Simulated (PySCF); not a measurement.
# C5H4ClF: a tour of settings, part 2 of 2

PySCF 2.14.0. Atoms count from 0.

### 4 Indirect couplings: PBE0/pcSseg-1

Job settings and geometry (Å):

```
{"job": {"kind": "j", "xc": "PBE0", "basis": "pcSseg-1"}, "charge": 0, "multiplicity": 1}
C      2.157672     1.329828    -0.308658
C      1.487106     0.346908    -0.146141
C      0.749124    -0.838931     0.069914
F      1.504098    -1.921733     0.355799
C     -0.577025    -0.964179    -0.002447
C     -1.484496     0.168777    -0.292826
Cl    -2.304044     0.685320     1.230982
H      2.724336     2.200914    -0.455384
H     -1.023771    -1.924820     0.204873
H     -0.945463     1.038986    -0.665384
H     -2.282111    -0.118400    -0.976770
```

Method: PBE0/pcSseg-1 indirect spin-spin coupling, non-relativistic, gas phase.

Standard output:

```text
coarse grid: 10624 points
cycle   1  E = -752.2434084107  dE =  9.900e-01  |g| = 5.312e-01  |ddm| = 3.231e+00
cycle   2  E = -752.2128263160  dE =  3.058e-02  |g| = 6.998e-01  |ddm| = 1.245e+00
cycle   3  E = -752.2975548825  dE = -8.473e-02  |g| = 1.235e-01  |ddm| = 6.861e-01
cycle   4  E = -752.3000869487  dE = -2.532e-03  |g| = 7.057e-02  |ddm| = 1.327e-01
cycle   5  E = -752.3012460998  dE = -1.159e-03  |g| = 1.658e-02  |ddm| = 5.023e-02
cycle   6  E = -752.3013062086  dE = -6.011e-05  |g| = 3.767e-03  |ddm| = 1.834e-02
cycle   7  E = -752.3013094376  dE = -3.229e-06  |g| = 1.175e-03  |ddm| = 4.551e-03
final grid: 100880 points
cycle   8  E = -752.3507092586  dE = -3.494e-05  |g| = 5.763e-03  |ddm| = 4.676e-02
cycle   9  E = -752.3507068825  dE =  2.376e-06  |g| = 6.952e-03  |ddm| = 1.190e-02
cycle  10  E = -752.3507157451  dE = -8.863e-06  |g| = 1.413e-03  |ddm| = 7.186e-03
cycle  11  E = -752.3507160421  dE = -2.969e-07  |g| = 4.317e-04  |ddm| = 1.586e-03
cycle  12  E = -752.3507160836  dE = -4.157e-08  |g| = 1.708e-04  |ddm| = 3.965e-04
cycle  13  E = -752.3507160904  dE = -6.733e-09  |g| = 4.286e-05  |ddm| = 1.399e-04
cycle  14  E = -752.3507160908  dE = -3.913e-10  |g| = 1.629e-05  |ddm| = 4.772e-05
converged SCF energy = -752.3507160908

Indirect spin-spin couplings (Hz)
  i      j    bonds     total        FC       PSO       DSO        SD
  0 C    1 C    1    203.043   195.301     7.619     0.123         -
  0 C    2 C    2      6.735     6.549     0.293    -0.107         -
  0 C    3 F    3      5.121    11.405    -0.502    -0.312    -5.471
  0 C    4 C    3      8.330     8.598    -0.190    -0.078         -
  0 C    7 H    1    237.727   238.936    -1.644     0.435         -
  0 C    8 H    4     -0.996    -0.824     0.248    -0.420         -
  0 C   10 H    5      1.534     1.584     0.186    -0.236         -
  1 C    2 C    1    129.496   131.845    -2.668     0.319         -
  1 C    3 F    2     32.782    34.318    -4.033    -0.028     2.525
  1 C    4 C    2     -0.077    -0.296     0.219    -0.000         -
  1 C    5 C    3      2.098     2.114    -0.073     0.057         -
  1 C    7 H    2     33.125    28.540     5.736    -1.151         -
  1 C    8 H    3      8.633     8.637     0.445    -0.449         -
  1 C   10 H    4     -2.251    -2.256     0.197    -0.192         -
  2 C    3 F    1   -226.036  -218.095    -7.702     0.927    -1.167
  2 C    4 C    1    120.250   128.447    -8.502     0.305         -
  2 C    5 C    2      3.836     3.888    -0.087     0.035         -
  2 C    7 H    3      6.615     6.731     0.299    -0.415         -
  2 C    8 H    2    -11.127    -9.592    -1.342    -0.194         -
  2 C    9 H    3      4.234     4.361    -0.377     0.250         -
  2 C   10 H    3     10.867    10.906     0.249    -0.289         -
  3 F    4 C    2     37.995    45.689   -21.860    -0.154    14.320
  3 F    5 C    3      6.353     5.112     0.523    -0.283     1.000
  3 F    7 H    4     -3.818    -4.197     1.060    -1.235     0.553
  3 F    8 H    3     -0.561     4.072    -3.772     0.024    -0.884
  3 F    9 H    4     -2.838    -1.460    -0.132    -1.137    -0.110
  3 F   10 H    4      5.608     5.387     1.375    -1.165     0.012
  4 C    5 C    1     63.381    64.830    -1.709     0.260         -
  4 C    7 H    4     -4.027    -3.788     0.067    -0.306         -
  4 C    8 H    1    170.310   168.908     0.374     1.028         -
  4 C    9 H    2     -3.715    -3.454    -0.218    -0.043         -
  4 C   10 H    2     -6.706    -6.557    -0.099    -0.049         -
  5 C    8 H    2     -1.393    -1.141    -0.090    -0.161         -
  5 C    9 H    1    162.664   161.500     0.156     1.009         -
  5 C   10 H    1    167.296   166.095     0.257     0.945         -
  7 H    8 H    5      0.949     1.262     1.071    -1.384         -
  7 H   10 H    6     -1.008    -0.845     0.733    -0.896         -
  8 H    9 H    3      9.517     9.858     2.308    -2.649         -
  8 H   10 H    3      5.413     5.257     0.280    -0.124         -
  9 H   10 H    2    -11.161   -11.384     2.339    -2.116         -
```

Wall time 15 s (1 thread of Arm Neoverse V2, shared host); peak memory 0.78 GiB.

This basis has no tight s functions, so the Fermi-contact terms are rough.

Couplings of 1 Hz or more, nine at most for each number of bonds, with means over like pairs (isotopes 13C, 19F, 1H):

| pair | bonds | J (Hz) | Fermi contact (Hz) | dihedral (°) |
| --- | --- | --- | --- | --- |
| C0–H7 | 1 | 237.7 | 238.9 | – |
| C2–F3 | 1 | -226.0 | -218.1 | – |
| C0–C1 | 1 | 203.0 | 195.3 | – |
| C4–H8 | 1 | 170.3 | 168.9 | – |
| C5–H9 | 1 | 165.0 | 163.8 | – |
| C1–C2 | 1 | 129.5 | 131.8 | – |
| C2–C4 | 1 | 120.2 | 128.4 | – |
| C4–C5 | 1 | 63.4 | 64.8 | – |
| F3–C4 | 2 | 38.0 | 45.7 | – |
| C1–H7 | 2 | 33.1 | 28.5 | – |
| C1–F3 | 2 | 32.8 | 34.3 | – |
| H9–H10 | 2 | -11.2 | -11.4 | – |
| C2–H8 | 2 | -11.1 | -9.6 | – |
| C0–C2 | 2 | 6.7 | 6.5 | – |
| C4–H9 | 2 | -5.2 | -5.0 | – |
| C2–C5 | 2 | 3.8 | 3.9 | – |
| C5–H8 | 2 | -1.4 | -1.1 | – |
| C1–H8 | 3 | 8.6 | 8.6 | -179 |
| C0–C4 | 3 | 8.3 | 8.6 | – |
| C2–H9 | 3 | 7.6 | 7.6 | – |
| H8–H9 | 3 | 7.5 | 7.6 | – |
| C2–H7 | 3 | 6.6 | 6.7 | – |
| F3–C5 | 3 | 6.4 | 5.1 | 179 |
| C0–F3 | 3 | 5.1 | 11.4 | – |
| C1–C5 | 3 | 2.1 | 2.1 | -2 |
| C4–H7 | 4 | -4.0 | -3.8 | – |
| F3–H7 | 4 | -3.8 | -4.2 | – |
| F3–H9 | 4 | 1.4 | 2.0 | – |
| C1–H10 | 4 | -1.1 | -1.1 | – |

The spin-dipole term was solved for some atoms only; pairs without it lack that part.

The response was solved for the nuclei of C, F, H alone, so couplings that need other nuclei can be missing.

Quadrupole couplings from the field gradients of the same density:

| atom | isotope | eQq/h (MHz) | η |
| --- | --- | --- | --- |
| Cl6 | 35Cl | -77.8 | 0.03 |

Joined with the shifts from before (BLYP/pcSseg-1, unscaled), the couplings predict the line list below for 400 MHz. Couplings to quadrupolar nuclei are left out.

1H NMR δ 5.99 (t, J = 7.5 Hz, 1H), 4.49 (dd, J = 7.5, 1.4 Hz, 2H), 3.08 (d, J = 3.8 Hz, 1H). The letters are first-order; like nuclei with unlike couplings give more lines.

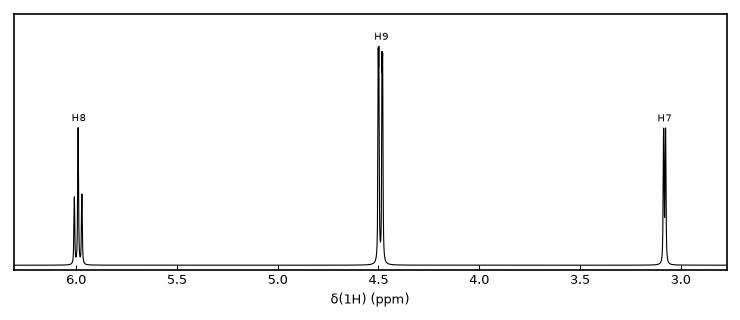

Simulated proton spectrum at 400 MHz, by exact diagonalisation of each spin system; lines 1.2 Hz wide, exchangeable protons uncoupled.

### 5 TDDFT and polarisability: BHandHLYP/def2-SVPD

The job, as its differences from that of step 4:

```diff
@@ -1,2 +1,2 @@
-{"job": {"kind": "j", "xc": "PBE0", "basis": "pcSseg-1"}, "charge": 0, "multiplicity": 1}
+{"job": {"kind": "uv", "xc": "BHandHLYP", "basis": "def2-SVPD", "nstates": 6, "ntriplets": 2, "tda": false, "max_iter": 1, "scf": {"max_cycle": 64}}, "charge": 0, "multiplicity": 1}
 C      2.157672     1.329828    -0.308658
```

With the program's defaults for keys left out, this is: TDDFT BHandHLYP/def2-SVPD, vertical, gas phase, core orbitals frozen in the response.

Standard output:

```text
final grid: 100880 points
cycle   1  E = -752.3097658929  dE =  1.109e+00  |g| = 5.377e-01  |ddm| = 1.004e+01
cycle   2  E = -752.3195367554  dE = -9.771e-03  |g| = 5.552e-01  |ddm| = 2.420e+00
cycle   3  E = -752.3774666020  dE = -5.793e-02  |g| = 8.911e-02  |ddm| = 8.938e-01
cycle   4  E = -752.3785945187  dE = -1.128e-03  |g| = 5.735e-02  |ddm| = 2.421e-01
cycle   5  E = -752.3794080462  dE = -8.135e-04  |g| = 1.154e-02  |ddm| = 1.516e-01
cycle   6  E = -752.3794371219  dE = -2.908e-05  |g| = 3.662e-03  |ddm| = 2.610e-02
cycle   7  E = -752.3794402585  dE = -3.137e-06  |g| = 6.027e-04  |ddm| = 8.449e-03
cycle   8  E = -752.3794404155  dE = -1.570e-07  |g| = 4.554e-04  |ddm| = 1.950e-03
cycle   9  E = -752.3794404748  dE = -5.931e-08  |g| = 1.018e-04  |ddm| = 1.170e-03
cycle  10  E = -752.3794404789  dE = -4.141e-09  |g| = 5.702e-05  |ddm| = 2.955e-04
cycle  11  E = -752.3794404802  dE = -1.253e-09  |g| = 1.397e-05  |ddm| = 1.633e-04
cycle  12  E = -752.3794404803  dE = -1.330e-10  |g| = 5.869e-06  |ddm| = 5.520e-05
converged SCF energy = -752.3794404803

Static polarisability (au): isotropic 75.128, principal 54.328 69.012 102.043

Singlet excitations
state   eV       nm        f      main configurations
  1   6.0917    203.5   0.00458   H->L+1 0.73
  2   6.2205    199.3   0.11511   H-3->L 0.29, H->L 0.26, H-1->L 0.13
  3   6.2801    197.4   0.27146   H->L 0.55, H-3->L 0.15, H-1->L 0.11
  4   7.0428    176.0   0.00417   H-1->L 0.55, H-2->L 0.41
  5   7.1420    173.6   0.01570   H-3->L 0.46, H-2->L 0.33, H-1->L 0.17
  6   7.3624    168.4   0.01029   H->L+2 0.85

Triplet excitations (Tamm-Dancoff, eV): 3.2893 5.2623
```

Run time: 15 s. Hardware: 1 thread of Arm Neoverse V2, shared host; peak memory 0.77 GiB.

**What went wrong.** The SCF converged, but the response equations did not within 1 iteration. The remedy is to allow more iterations. Numbers from the part that failed are no properties of the molecule.

### 6 Shielding tensors: PBE0/aug-pcSseg-1 in dichloromethane

The job, as its differences from that of step 5:

```diff
@@ -1,2 +1,2 @@
-{"job": {"kind": "uv", "xc": "BHandHLYP", "basis": "def2-SVPD", "nstates": 6, "ntriplets": 2, "tda": false, "max_iter": 1, "scf": {"max_cycle": 64}}, "charge": 0, "multiplicity": 1}
+{"job": {"kind": "nmr", "xc": "PBE0", "basis": "aug-pcSseg-1", "solvent": "dichloromethane", "pop": false}, "charge": 0, "multiplicity": 1}
 C      2.157672     1.329828    -0.308658
```

Method: GIAO PBE0/aug-pcSseg-1 NMR shielding, non-relativistic, IEF-PCM dichloromethane.

Standard output:

```text
coarse grid: 10624 points
cycle   1  E = -752.2705658810  dE =  9.789e-01  |g| = 5.120e-01  |ddm| = 7.084e+00
cycle   2  E = -752.2427296639  dE =  2.784e-02  |g| = 6.683e-01  |ddm| = 2.106e+00
cycle   3  E = -752.3206296432  dE = -7.790e-02  |g| = 1.096e-01  |ddm| = 1.168e+00
cycle   4  E = -752.3227343873  dE = -2.105e-03  |g| = 5.695e-02  |ddm| = 3.067e-01
cycle   5  E = -752.3234762240  dE = -7.418e-04  |g| = 1.461e-02  |ddm| = 1.218e-01
cycle   6  E = -752.3235214034  dE = -4.518e-05  |g| = 3.375e-03  |ddm| = 3.603e-02
cycle   7  E = -752.3235238207  dE = -2.417e-06  |g| = 9.225e-04  |ddm| = 1.021e-02
final grid: 100880 points
cycle   8  E = -752.3729806367  dE = -3.817e-05  |g| = 5.980e-03  |ddm| = 1.693e-01
cycle   9  E = -752.3729772558  dE =  3.381e-06  |g| = 7.457e-03  |ddm| = 3.074e-02
cycle  10  E = -752.3729877307  dE = -1.047e-05  |g| = 1.377e-03  |ddm| = 1.636e-02
cycle  11  E = -752.3729880491  dE = -3.184e-07  |g| = 2.499e-04  |ddm| = 2.635e-03
cycle  12  E = -752.3729880615  dE = -1.237e-08  |g| = 1.172e-04  |ddm| = 6.408e-04
cycle  13  E = -752.3729880646  dE = -3.152e-09  |g| = 2.867e-05  |ddm| = 3.302e-04
cycle  14  E = -752.3729880648  dE = -1.464e-10  |g| = 1.530e-05  |ddm| = 9.053e-05
converged SCF energy = -752.3729880648

GIAO shielding tensors (ppm)
atom      isotropic    diamagn.    paramagn.     s11        s22        s33       span
  0 C       85.948     249.665    -163.718     20.466     40.446    196.932    176.465
  1 C      109.044     234.966    -125.922     11.744     16.693    298.695    286.952
  2 C       31.059     234.591    -203.532    -57.944     73.935     77.185    135.128
  3 F      281.018     493.027    -212.009    215.662    307.554    319.837    104.174
  4 C       58.568     254.731    -196.163    -49.067     71.400    153.370    202.437
  5 C      138.069     261.606    -123.537    108.166    135.221    170.820     62.654
  6 Cl     823.268    1146.491    -323.223    611.681    766.098   1092.025    480.343
  7 H       28.036      35.171      -7.135     23.970     24.674     35.466     11.496
  8 H       25.124      26.086      -0.962     22.300     24.737     28.336      6.036
  9 H       26.865      23.008       3.857     22.448     25.350     32.798     10.350
 10 H       27.079      25.145       1.934     21.440     26.127     33.671     12.231
```

Wall time 21 s (1 thread of Arm Neoverse V2, shared host); peak memory 0.9 GiB.

This run: σ C2 31.1, C4 58.6, C0 85.9, C1 109.0, H8 25.12, H9 26.97 ppm (means over like atoms).

### 7 Run by run: NMR shifts

Isotropic shieldings (ppm) of some atoms, chosen among heavy atoms and hydrogens apart, with basis size and wall time:

| run | C2 | C1 | C5 | H8 | H7 | F3 | Cl6 | functions | time |
| --- | --- | --- | --- | --- | --- | --- | --- | --- | --- |
| BLYP/pcSseg-1 | 22.3 | 100.4 | 127.2 | 25.81 | 28.72 | 249.3 | 753 | 146 | 21 s |
| PBE0/aug-pcSseg-1 in dichloromethane | 31.1 | 109.0 | 138.1 | 25.12 | 28.04 | 281.0 | 823 | 225 | 21 s |

### 8 Outcome

The summary covers parts 1 to 2.

```
                                                              quantity                                            value
                                   lowest singlet (HSE06/ANO-RCC-VDZP)                      5.37 eV (231 nm), f = 0.410
                                13C shifts against TMS (BLYP/pcSseg-1)               155.7, 124.3, 92.8, 77.7, 50.8 ppm
1H shifts against TMS (BLYP/pcSseg-1, means over atoms taken as alike)                             5.99, 4.49, 3.08 ppm
                              19F shifts against CFCl3 (BLYP/pcSseg-1)                                       -110.8 ppm
                                      shieldings of Cl (BLYP/pcSseg-1)                                    Cl6 753.4 ppm
                                 surface potential, least and greatest                               -0.70 V and 1.68 V
                         largest coupling of the table (PBE0/pcSseg-1)                          1J(C,H) C0–H7, 237.7 Hz
                                         range of the shielding of Cl6                                   753 to 823 ppm
                                         property runs in this session  5, of which 1 failed and 0 gave unsound results
```

**Reading.** Single values in the summary come from the first run of each kind that ended normally (HSE06/ANO-RCC-VDZP; BLYP/pcSseg-1; PBE0/pcSseg-1), which need not be the best level. The lowest singlet, at 5.37 eV, is HOMO→LUMO 0.90 and is bright. H8 (hydrogen on an alkene CH) lies farthest downfield among hydrogen, at 5.99 ppm; attached to an sp2 carbon and in the plane of the double bond. At BLYP/pcSseg-1: The widest tensor belongs to Cl6: span 570 ppm, with a paramagnetic part of -392 ppm. At BLYP/pcSseg-1, counted by nearest atom on the grid, the HOMO lies on C4 29 %; C0, C2 about 18 % each, the LUMO on C0, C2, C4 about 20 % each; C1 10 %. In the run at PBE0/pcSseg-1, the largest coupling of the table is C0–H7, 237.7 Hz, of which the Fermi-contact term gives 238.9 Hz. Couplings across rotatable bonds belong to this one conformer; where others are populated, the observed values are averages. In ppm, Cl6 moves most: its shielding spreads over 70 ppm, from 753 (BLYP/pcSseg-1) to 823 (PBE0/aug-pcSseg-1 in dichloromethane). Couplings from bases without tight functions are rough.
